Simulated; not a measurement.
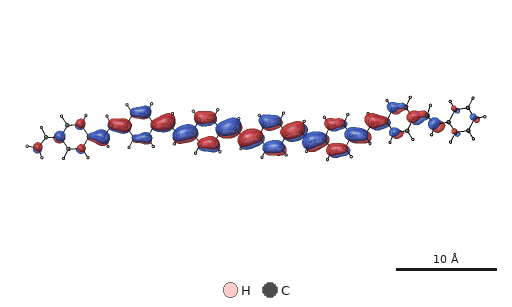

C56H44. The LUMO at ±0.05 Å⁻³ᐟ² (blue and red are the two phases), seen at a tilt.

Geometry: r2SCAN-D4/def2-SVP.

Level of theory: RKS PBE0-D4/def2-SVP.

C56H44 (SMILES [H]/C=C/c1ccc(/C=C/c2ccc(/C=C/c3ccc(/C=C/c4ccc(/C=C/c5ccc(/C=C/c6ccc(/C=C/c7ccccc7)cc6)cc5)cc4)cc3)cc2)cc1), 100 atoms.

What is the character of this orbital?

Answer. No atom holds more than about 5 % of it (Hirshfeld); by element the shares are C 95 % and H 5 %. Its energy is −2.48 eV.

Cost: the PBE0-D4/def2-SVP single point behind this (100 atoms in its input) took 7 s on one NVIDIA H100 GPU, with 4 threads of AMD EPYC 7R13. The host and GPU were shared with other jobs. The program was a development build.
